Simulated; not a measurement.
**PdPt: one candidate of a structure search**

Aim: relax a trial structure of PdPt and see where it ends.

Method: DFT PBE, scalar-relativistic, plane waves, PAW.

### 1 The starting structure

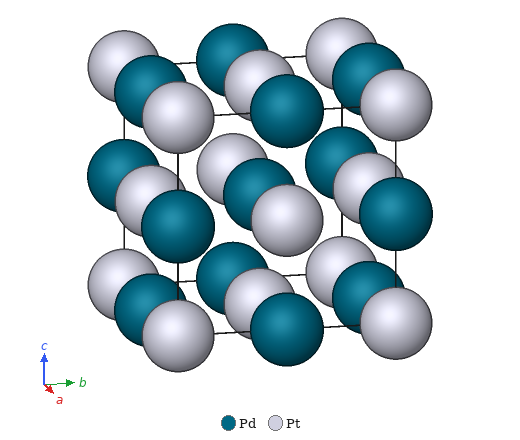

The starting structure, seen slightly off an axis (palladium blue, platinum light grey). Atoms on the faces are drawn again on the opposite ones. The cell drawn here is the conventional one.

Coordinates:

```
Pd Pt
1.0
     0.00000    2.32241    2.32241
     2.32241    0.00000    2.32241
     2.32241    2.32241    0.00000
Pd Pt
1 1
Direct
  0.50000 0.50000 0.50000
  0.00000 0.00000 0.00000
```

The cell is invented: species swapped into a database cell of WN (Fm-3m, No. 225), with Pt on the W sites and Pd on the N sites. Lengths come from tabulated atomic sizes and are only a guess.

### 2 A first look at the guess

The input, input.yaml:

```yaml
crystal:
  lattice:
    - [0.0, 2.32241368, 2.32241368]
    - [2.32241368, 0.0, 2.32241368]
    - [2.32241368, 2.32241368, 0.0]
  atoms:
    - { symbol: Pd, position: [0.5, 0.5, 0.5] }
    - { symbol: Pt, position: [0.0, 0.0, 0.0] }
basis:
  ecutwfc: 420
kpoints:
  mp_grid: { grid: [6, 6, 6] }
hamiltonian:
  xc: pbe
scf:
  occupations: { method: gaussian, width: 0.1 }
  lower_state_search: "off"
output:
  forces: true
  stress: true
  eigenvalues: true
```

Command:

```
$ dft run input.yaml --threads 1 --pin off --max-ram 2560MiB --backend cpu --events-out ev --progress --plain --runs-dir out
```

Output (excerpt; [...] marks lines left out):

```text
[...]
SCF converged after 6 iterations
Free energy (F): -19491.514261 eV
[...]
E sigma→0 (E₀):  -19491.506273 eV
Entropy (-TS):   -0.015977 eV (-7.988 meV/atom)
Fermi energy:    27.162414 eV
[...]
--- Forces (eV/Å), atoms counted from 1 ---
  atom   1  Pd     0.00000000    -0.00000000     0.00000000
  atom   2  Pt    -0.00000000     0.00000000    -0.00000000
[...]
--- Stress (GPa, compression-positive) ---
      140.276084       0.000000       0.000000
       -0.000000     140.276084       0.000000
        0.000000      -0.000000     140.276084
  P = ⅓ Tr σ = 140.2761 GPa (1402.761 kbar)
--- Band table (eV; the first three rows and the last of 16) ---
  k-point 0: bands = ["-71.4126", "-58.3425", "-25.9073", "-25.9073", "-25.9073", "-23.9932", "-23.9932", "-23.9932", "16.8792", "18.8385", "18.8385", "19.7384", "19.7384", "19.7384", "27.6172", "27.6172", "27.6172", "30.2807", "30.2807", "36.3688", "41.0755", "41.0755"]
[...]
```

Run time: 0.49 s. Hardware: 1 thread of Intel Xeon 6975P-C (Granite Rapids), shared host; peak memory 0.3 GiB.

From the probe: pressure 140.3 GPa, largest force 0.00 eV/Å, gap on this mesh none (metal). A cheap, loose relaxation comes first.

### 3 A loose first relaxation

Changes to input.yaml since step 2:

```diff
@@ -21 +21,6 @@
   eigenvalues: true
+relax:
+  adjacent_minimum: "off"
+  f_tol: 0.04
+  max_steps: 70
+  cell: { stress_tol: 0.4 }
```

Command:

```
$ dft run input.yaml --threads 1 --pin off --max-ram 2560MiB --backend cpu --events-out ev --progress --plain --runs-dir out
```

Output:

```text
Warning: RAYON_NUM_THREADS=1 ignored (pool sized by the plan → 1); use --threads N
Engine: dft, x86_64-unknown-linux-gnu
Pseudopotentials: kind: paw
Pseudopotential: Pd, paw, valence charge 18, recommended cutoff 420 eV (normal), Pd.paw
Pseudopotential: Pt, paw, valence charge 18, recommended cutoff 420 eV (normal), Pt.paw
Functional definition: PBE
  parameter kappa = 0.804
  parameter beta = 0.06672455060314922
  exchange = pbe_x(kappa = kappa, mu = beta*pi^2/3)
  correlation = pbe_c(beta = beta)
Crystal: 2 atoms, lattice volume = 25.052 Å³
Basis set: ecut = 420 eV, 531 PW (Γ), exchange–correlation on 48×48×48 points (8 copies of the dense FFT grid, shifted against one another)
Bands: 22, of which v1, the nominal top of the filled ones, is band 18 counted from 1 (17 counted from 0)
Symmetry: 48 space group operations
Space group: Fm-3m (ITA 225), of the structure as read, at distance tolerance 2.9e-5 Å
k-points: 16 of 216
Non-local potential: Pd, projectors of the file, l = 0: 2, l = 1: 2, l = 2: 2, l = 3: 1
Non-local potential: Pt, projectors of the file, l = 0: 3, l = 1: 2, l = 2: 2, l = 3: 1
PAW form: soft (Blöchl's): semilocal exchange-correlation on the pseudo side does not see the compensation charge
PAW one-centre angular grid: Pd, 590 points (default); XC on 64 Gauss nodes
PAW one-centre angular grid: Pt, 590 points (default); XC on 64 Gauss nodes
Initial density: superposition of atomic densities (neutral atoms: chi_scale 0, normalization atom), corrected by the library's trained network
Initial wavefunctions: pseudopotential atomic-orbital guess
Functional: x = pbe(κ = 0.804, μ = 0.2195149727645171), c = pbe(β = 0.06672455060314922)
SCF iter   1: F=—  HF=-19491.518414 eV  |F-HF|=—  |Δ(HF+E_count)|=         —  Δρ=8.02e-3  dr2=1.27e-2  ethr=1.77e-3  ⟨swp⟩=5.3  Hψ=1525  notcnv=0
preconditioner: auto → none  [insulator: Δε(μ)=0.126 eV  Ē_g=11.156 eV  σ=0.100 eV  W_gap=0.59  n_scr=14 (ndim 8)  ℏωp=33.2 eV  f_vac=0.000  D(μ)=2.80/eV (n_scr^D=50)  ε∞_Penn≈9.8]
SCF iter   2: F=—  HF=-19491.514571 eV  |F-HF|=—  |Δ(HF+E_count)|=   3.84e-3  Δρ=2.18e-3  dr2=4.61e-4  ethr=3.53e-5  ⟨swp⟩=2.4  Hψ=640  notcnv=0
SCF iter   3: F=—  HF=-19491.514285 eV  |F-HF|=—  |Δ(HF+E_count)|=   2.86e-4  Δρ=7.35e-4  dr2=4.97e-5  ethr=1.28e-6  ⟨swp⟩=1.5  Hψ=400  notcnv=0
SCF iter   4: F=—  HF=-19491.514261 eV  |F-HF|=—  |Δ(HF+E_count)|=   2.38e-5  Δρ=5.20e-5  dr2=3.35e-7  ethr=1.38e-7  ⟨swp⟩=2.5  Hψ=561  notcnv=0
iter 5 did not close the SCF: its close was put off for the readings that it lacked (scf_convergence_deferred on its scf_iter line)
SCF iter   5: F=-19491.514261 eV  HF=-19491.514261 eV  |F-HF|=1.41e-8  |Δ(HF+E_count)|=   1.02e-7  Δρ=1.63e-5  dr2=2.36e-8  ethr=9.31e-10  ⟨swp⟩=2.0  Hψ=553  notcnv=0
SCF iter   6: F=-19491.514261 eV  HF=-19491.514261 eV  |F-HF|=1.14e-9  |Δ(HF+E_count)|=   1.73e-8  Δρ=4.23e-6  dr2=1.68e-9  ethr=6.56e-11  ⟨swp⟩=3.0  Hψ=1160  notcnv=0
SCF 1 converged in 6 iterations: F = -19491.514261 eV  dr2 = 1.68e-9
relax step   1: F+E_penalty+E_count = -19491.51426131 eV  Δ(F+E_penalty+E_count) = +0.000e0 eV  max|allowed force component| = 3.760e-29 eV/Å  Δτ_max = 0.0000 Å  P = +140.276 GPa  Ω = 25.052 Å³  (6 SCF iters, dr2 threshold 1.00e-7 eV, accepted)
Crystal: 2 atoms, lattice volume = 28.898 Å³
Basis set: ecut = 420 eV, 537 PW (Γ), exchange–correlation on 48×48×48 points (8 copies of the dense FFT grid, shifted against one another)
Initial density: handed on by an earlier stage of this run
Initial wavefunctions: those handed on with the density
iter 1 solved again at ethr=2.40e-4 eV; its pass at ethr=3.10e-3 eV (dr2=8.65e-2 eV) is discarded
SCF iter   1: F=—  HF=-19493.797295 eV  |F-HF|=—  |Δ(HF+E_count)|=         —  Δρ=1.63e-2  dr2=8.48e-2  ethr=2.40e-4  ⟨swp⟩=1.0  Hψ=1800  notcnv=0
preconditioner: auto → Kerker (q_TF=auto, 2.830 Å⁻¹)  [metal: Δε(μ)=0.056 eV  Ē_g=9.731 eV  σ=0.100 eV  W_gap=0.29  n_scr=14 (ndim 8)  ℏωp=30.9 eV  f_vac=0.000  D(μ)=3.52/eV (n_scr^D=58)]
SCF iter   2: F=—  HF=-19493.784806 eV  |F-HF|=—  |Δ(HF+E_count)|=   1.25e-2  Δρ=8.20e-3  dr2=7.94e-3  ethr=2.36e-4  ⟨swp⟩=2.2  Hψ=444  notcnv=0
SCF iter   3: F=—  HF=-19493.784048 eV  |F-HF|=—  |Δ(HF+E_count)|=   7.58e-4  Δρ=3.79e-3  dr2=2.59e-3  ethr=2.21e-5  ⟨swp⟩=1.7  Hψ=536  notcnv=0
SCF iter   4: F=—  HF=-19493.783633 eV  |F-HF|=—  |Δ(HF+E_count)|=   4.15e-4  Δρ=8.10e-4  dr2=1.31e-4  ethr=7.19e-6  ⟨swp⟩=1.0  Hψ=352  notcnv=0
SCF iter   5: F=—  HF=-19493.783638 eV  |F-HF|=—  |Δ(HF+E_count)|=   5.28e-6  Δρ=2.65e-4  dr2=1.53e-5  ethr=3.65e-7  ⟨swp⟩=2.7  Hψ=635  notcnv=0
SCF iter   6: F=—  HF=-19493.783643 eV  |F-HF|=—  |Δ(HF+E_count)|=   5.23e-6  Δρ=4.42e-5  dr2=3.06e-7  ethr=4.25e-8  ⟨swp⟩=2.4  Hψ=484  notcnv=0
SCF iter   7: F=-19493.783644 eV  HF=-19493.783644 eV  |F-HF|=2.79e-8  |Δ(HF+E_count)|=   2.88e-7  Δρ=1.34e-5  dr2=5.80e-8  ethr=5.56e-10  ⟨swp⟩=4.7  Hψ=1317  notcnv=0
SCF 2 converged in 7 iterations: F = -19493.783644 eV  dr2 = 5.80e-8
relax step   2: F+E_penalty+E_count = -19493.78364373 eV  Δ(F+E_penalty+E_count) = -2.269e0 eV  max|allowed force component| = 3.037e-29 eV/Å  Δτ_max = 0.0000 Å  P = +58.747 GPa  Ω = 28.898 Å³  energy of the carried Pulay correction = -3.529e-3 eV  (7 SCF iters, dr2 threshold 2.00e-7 eV, accepted)
Crystal: 2 atoms, lattice volume = 32.478 Å³
Basis set: ecut = 420 eV, 609 PW (Γ), exchange–correlation on 48×48×48 points (8 copies of the dense FFT grid, shifted against one another)
iter 1 solved again at ethr=1.75e-4 eV; its pass at ethr=3.10e-3 eV (dr2=6.31e-2 eV) is discarded
SCF iter   1: F=—  HF=-19494.619087 eV  |F-HF|=—  |Δ(HF+E_count)|=         —  Δρ=1.24e-2  dr2=6.21e-2  ethr=1.75e-4  ⟨swp⟩=1.0  Hψ=1790  notcnv=0
preconditioner: auto → Kerker (q_TF=auto, 2.776 Å⁻¹)  [metal: Δε(μ)=0.080 eV  Ē_g=8.715 eV  σ=0.100 eV  W_gap=0.43  n_scr=14 (ndim 8)  ℏωp=29.1 eV  f_vac=0.000  D(μ)=3.49/eV (n_scr^D=58)]
SCF iter   2: F=—  HF=-19494.612329 eV  |F-HF|=—  |Δ(HF+E_count)|=   6.76e-3  Δρ=6.95e-3  dr2=1.89e-2  ethr=1.72e-4  ⟨swp⟩=1.0  Hψ=352  notcnv=0
SCF iter   3: F=—  HF=-19494.608891 eV  |F-HF|=—  |Δ(HF+E_count)|=   3.44e-3  Δρ=1.21e-3  dr2=5.48e-4  ethr=5.26e-5  ⟨swp⟩=1.0  Hψ=352  notcnv=0
SCF iter   4: F=—  HF=-19494.608832 eV  |F-HF|=—  |Δ(HF+E_count)|=   5.82e-5  Δρ=3.31e-4  dr2=3.07e-5  ethr=1.52e-6  ⟨swp⟩=2.3  Hψ=519  notcnv=0
SCF iter   5: F=—  HF=-19494.608850 eV  |F-HF|=—  |Δ(HF+E_count)|=   1.78e-5  Δρ=1.10e-4  dr2=3.63e-6  ethr=8.52e-8  ⟨swp⟩=2.4  Hψ=561  notcnv=0
SCF iter   6: F=-19494.608851 eV  HF=-19494.608851 eV  |F-HF|=2.71e-8  |Δ(HF+E_count)|=   1.26e-6  Δρ=2.33e-5  dr2=1.80e-7  ethr=5.56e-10  ⟨swp⟩=3.0  Hψ=1368  notcnv=0
SCF 3 converged in 6 iterations: F = -19494.608851 eV  dr2 = 1.80e-7
relax step   3: F+E_penalty+E_count = -19494.60885149 eV  Δ(F+E_penalty+E_count) = -8.252e-1 eV  max|allowed force component| = 1.828e-29 eV/Å  Δτ_max = 0.0000 Å  P = +19.131 GPa  Ω = 32.478 Å³  energy of the carried Pulay correction = -6.394e-3 eV  (6 SCF iters, dr2 threshold 2.00e-7 eV, accepted)
[... 11 lines left out ...]
relax step   4: F+E_penalty+E_count = -19494.76249150 eV  Δ(F+E_penalty+E_count) = -1.536e-1 eV  max|allowed force component| = 1.336e-28 eV/Å  Δτ_max = 0.0000 Å  P = -1.140 GPa  Ω = 35.504 Å³  energy of the carried Pulay correction = -8.557e-3 eV  (6 SCF iters, dr2 threshold 2.00e-7 eV, accepted)
[... 12 lines left out ...]
relax step   5: F+E_penalty+E_count = -19494.76339267 eV  Δ(F+E_penalty+E_count) = -9.012e-4 eV  max|allowed force component| = 1.735e-29 eV/Å  Δτ_max = 0.0000 Å  P = +0.030 GPa  Ω = 35.287 Å³  energy of the carried Pulay correction = -8.409e-3 eV  (6 SCF iters, dr2 threshold 2.00e-7 eV, accepted)
[... 11 lines left out ...]
relax step   6: F+E_penalty+E_count = -19494.81154445 eV  Δ(F+E_penalty+E_count) = -4.815e-2 eV  max|allowed force component| = 2.879e-29 eV/Å  Δτ_max = 0.0000 Å  P = +2.961 GPa  Ω = 35.287 Å³  stress off target by 2.96e0 GPa  SCF on the basis re-selected at this cell (its energy is not comparable with the rows above)  (6 SCF iters)
[... 13 lines left out ...]
relax step   7: F+E_penalty+E_count = -19494.81736510 eV  Δ(F+E_penalty+E_count) = -5.821e-3 eV  max|allowed force component| = 2.235e-29 eV/Å  Δτ_max = 0.0000 Å  P = +0.618 GPa  Ω = 35.837 Å³  energy of the carried Pulay correction = -2.474e-4 eV  (6 SCF iters, dr2 threshold 2.00e-7 eV, accepted)
[... 12 lines left out ...]
relax step   8: F+E_penalty+E_count = -19494.81759009 eV  Δ(F+E_penalty+E_count) = -2.250e-4 eV  max|allowed force component| = 2.459e-29 eV/Å  Δτ_max = 0.0000 Å  P = +0.046 GPa  Ω = 35.979 Å³  energy of the carried Pulay correction = -3.170e-4 eV  (6 SCF iters, dr2 threshold 2.00e-7 eV, accepted)
iter 1 solved again at ethr=2.55e-8 eV; its pass at ethr=3.10e-3 eV (dr2=9.17e-6 eV) is discarded
SCF iter   1: F=—  HF=-19494.817865 eV  |F-HF|=—  |Δ(HF+E_count)|=         —  Δρ=6.64e-5  dr2=1.82e-7  ethr=2.55e-8  ⟨swp⟩=3.0  Hψ=2282  notcnv=0
preconditioner: auto → Kerker (q_TF=auto, 2.729 Å⁻¹)  [metal: Δε(μ)=0.070 eV  Ē_g=7.876 eV  σ=0.100 eV  W_gap=0.38  n_scr=14 (ndim 8)  ℏωp=27.7 eV  f_vac=0.000  D(μ)=3.83/eV (n_scr^D=58)]
SCF iter   2: F=—  HF=-19494.817861 eV  |F-HF|=—  |Δ(HF+E_count)|=   4.11e-6  Δρ=3.41e-5  dr2=4.72e-8  ethr=5.07e-10  ⟨swp⟩=2.3  Hψ=640  notcnv=0
iter 3 did not close the SCF: its close was put off for the readings that it lacked (scf_convergence_deferred on its scf_iter line)
SCF iter   3: F=-19494.817862 eV  HF=-19494.817862 eV  |F-HF|=5.67e-9  |Δ(HF+E_count)|=   9.27e-7  Δρ=3.37e-6  dr2=7.44e-10  ethr=1.31e-10  ⟨swp⟩=2.9  Hψ=636  notcnv=0
iter 4 did not close the SCF: its close was put off for the readings that it lacked (scf_convergence_deferred on its scf_iter line)
SCF iter   4: F=-19494.817862 eV  HF=-19494.817862 eV  |F-HF|=2.18e-11  |Δ(HF+E_count)|=   5.85e-9  Δρ=3.94e-7  dr2=2.95e-11  ethr=2.07e-12  ⟨swp⟩=2.0  Hψ=580  notcnv=0
iter 5 did not close the SCF: its close was put off for the readings that it lacked (scf_convergence_deferred on its scf_iter line)
SCF iter   5: F=-19494.817862 eV  HF=-19494.817862 eV  |F-HF|=7.28e-12  |Δ(HF+E_count)|=  1.82e-11  Δρ=9.96e-8  dr2=3.21e-12  ethr=1.00e-12  ⟨swp⟩=1.0  Hψ=352  notcnv=0
iter 6 did not close the SCF: its close was put off for the readings that it lacked (scf_convergence_deferred on its scf_iter line)
SCF iter   6: F=-19494.817862 eV  HF=-19494.817862 eV  |F-HF|=3.64e-12  |Δ(HF+E_count)|=  1.09e-11  Δρ=2.50e-8  dr2=2.54e-13  ethr=1.00e-12  ⟨swp⟩=1.0  Hψ=352  notcnv=0
SCF iter   7: F=-19494.817862 eV  HF=-19494.817862 eV  |F-HF|=3.64e-12  |Δ(HF+E_count)|=    0.00e0  Δρ=4.70e-9  dr2=8.31e-15  ethr=1.00e-12  ⟨swp⟩=1.0  Hψ=768  notcnv=0
SCF 9 converged in 7 iterations: F = -19494.817862 eV  dr2 = 8.31e-15
relax step   9: F+E_penalty+E_count = -19494.81786186 eV  Δ(F+E_penalty+E_count) = -2.718e-4 eV  max|allowed force component| = 2.459e-29 eV/Å  Δτ_max = 0.0000 Å  P = +0.021 GPa  Ω = 35.979 Å³  stress off target by 2.13e-2 GPa  SCF on the basis re-selected at this cell (its energy is not comparable with the rows above)  (7 SCF iters)
basis re-selected at this cell: Δ(F+E_penalty+E_count) = -2.718e-4 eV, ΔP = -0.025 GPa vs the last step (what re-selecting the basis moved, of the pressure what is left beyond the Pulay correction that the steps carried, after the strain that the cell walked since its last selection, with what the two solves' SCF thresholds leave and, on support functions, any second-order correction that the steps lacked; it is no measure of the basis error at this ecutwfc). This SCF's stress stands 2.13e-2 GPa from its target on what of the cell is left free (relax.cell.stress_tol is 4.00e-1 GPa) and its largest allowed force component is 2.46e-29 eV/Å (relax.f_tol is 4.00e-2 eV/Å): within both
SCF converged after 7 iterations
Free energy (F): -19494.817862 eV
Harris-Foulkes:  -19494.817862 eV  (|F-HF|=3.64e-12)
Internal energy: -19494.798737 eV  (E = F + TS)
E sigma→0 (E₀):  -19494.808299 eV
Entropy (-TS):   -0.019125 eV (-9.563 meV/atom)
Fermi energy:    16.802664 eV
--- Per-component energies (eV) ---
  E_band       = -420.602223
  E_kinetic    = 1151.355051
  E_local      = -3898.544967  (includes V_loc(G=0)·N_el)
  E_nonlocal   = 418.302194
  E_hartree    = 1520.306005
  E_xc         = -429.121078
  E_vxc        = -512.542135  (∫ρ·V_xc dr)
  E_paw        = -13205.124568  (= ΣΔE_a)
  E_vpaw       = -619.784775  (= ΣTr[D̂ρ^β])
  E_aug_tail   = 0.000406  (compensation charges beyond the density's cutoff)
  E_ewald      = -5051.971779
  E_smearing   = -0.019125  (= −TS)
  E_closure    = 0.000000  (closes the sum)
  Σ components = -19494.817862   (vs F -19494.817862, Δ=0.00e0)
--- Forces (eV/Å), atoms counted from 1 ---
  atom   1  Pd     0.00000000    -0.00000000    -0.00000000
  atom   2  Pt    -0.00000000     0.00000000    -0.00000000
  max |Σ_I F_I| component: 4.34e-29 eV/Å
--- Stress (GPa, compression-positive) ---
        0.021269       0.000000       0.000000
        0.000000       0.021269       0.000000
        0.000000       0.000000       0.021269
  P = ⅓ Tr σ = 0.0213 GPa (0.213 kbar)
--- Band table (eV; the first three rows and the last of 16) ---
  k-point 0: bands = ["-80.7190", "-67.4007", "-34.9693", "-34.9693", "-34.9693", "-33.1107", "-33.1107", "-33.1107", "9.6721", "11.8373", "11.8373", "12.5732", "12.5732", "12.5732", "16.9545", "16.9545", "16.9545", "18.4149", "18.4149", "27.3800", "27.3927", "27.3927"]
  k-point 1: bands = ["-80.7189", "-67.4006", "-34.9691", "-34.9667", "-34.9667", "-33.1174", "-33.1152", "-33.1152", "10.2332", "12.1165", "12.1165", "12.6347", "12.8567", "12.8567", "16.6438", "16.7009", "16.7009", "17.6515", "17.6515", "24.4525", "28.0421", "28.0421"]
  k-point 2: bands = ["-80.7187", "-67.4005", "-34.9687", "-34.9616", "-34.9616", "-33.1307", "-33.1242", "-33.1242", "11.7091", "12.8765", "12.9265", "12.9265", "13.6170", "13.6170", "15.9099", "15.9099", "16.0629", "16.1381", "16.1381", "20.1098", "29.0179", "29.0179"]
  k-point 15: bands = ["-80.7185", "-67.4002", "-34.9930", "-34.9852", "-34.9667", "-33.1251", "-33.1066", "-33.1048", "12.2041", "12.3240", "12.7574", "13.3501", "13.6751", "15.0735", "15.6085", "15.8627", "16.1622", "16.6575", "18.5609", "20.7249", "20.7641", "22.2488"]
--- Relaxed structure (7 steps of the walk, 7 accepted, 2 SCFs on fresh bases) ---
  F+E_penalty+E_count = -19494.81786186 eV   max|allowed force component| = 2.459e-29 eV/Å   (the final SCF, on the basis selected at the relaxed cell)
  cell:  # Å, volume = 35.9793 Å³
    - [-2.616517373525767e-33, 2.6202381550983747, 2.6202381550983747]
    - [2.6202381550983747, -1.296135276786707e-33, 2.6202381550983747]
    - [2.6202381550983747, 2.6202381550983747, 4.4145999760102876e-36]
  atoms:
    - { symbol: Pd, position: [0.5, 0.5, 0.5] }
    - { symbol: Pt, position: [-2.937031393291388e-35, 9.50216039005436e-36, 4.40554708993751e-35] }
```

Wall time 4.4 s (1 thread of Intel Xeon 6975P-C (Granite Rapids), shared host); peak memory 0.33 GiB.

Relaxation path:

| step | energy from step 1 (eV/cell) | largest force component (eV/Å) | pressure (GPa) | volume (Å³) |
| --- | --- | --- | --- | --- |
| 1 | 0.0000 | 0.0000 | 140.28 | 25.05 |
| 2 | -2.2694 | 0.0000 | 58.75 | 28.90 |
| 3 | -3.0946 | 0.0000 | 19.13 | 32.48 |
| 4 | -3.2482 | 0.0000 | -1.14 | 35.50 |
| 5 | -3.2491 | 0.0000 | 0.03 | 35.29 |
| 6 | -3.2973 | 0.0000 | 2.96 | 35.29 |
| 7 | -3.3031 | 0.0000 | 0.62 | 35.84 |
| 8 | -3.3033 | 0.0000 | 0.05 | 35.98 |
| 9 | -3.3036 | 0.0000 | 0.02 | 35.98 |

Step 1 is the start. Steps 6, 9 each repeat the geometry before them on a plane-wave basis chosen anew, so the energy can jump there without any move.

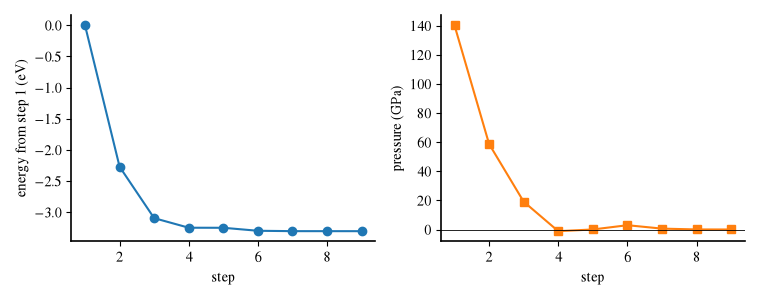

Energy and pressure along the relaxation.

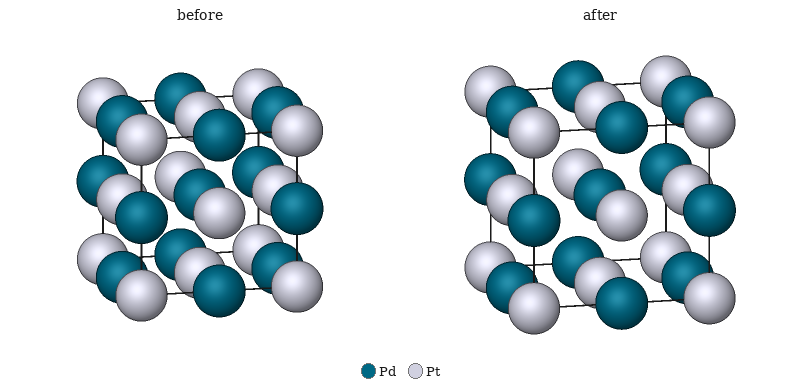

Before and after, at one scale.

Lengths and angles in the start's conventional setting:

|  | before | after | change |
| --- | --- | --- | --- |
| a (Å) | 4.645 | 5.240 | +12.8 % |
| b (Å) | 4.645 | 5.240 | +12.8 % |
| c (Å) | 4.645 | 5.240 | +12.8 % |
| volume (Å³/atom) | 12.53 | 17.99 | +43.6 % |
| shortest distance (Å) | 2.322 | 2.620 | +12.8 % |
| space group (0.01 Å) | Fm-3m | Fm-3m | same |

The run keeps the 48 symmetry operations of the start, so it could not have lowered the symmetry.

[end of part 1 of 2]
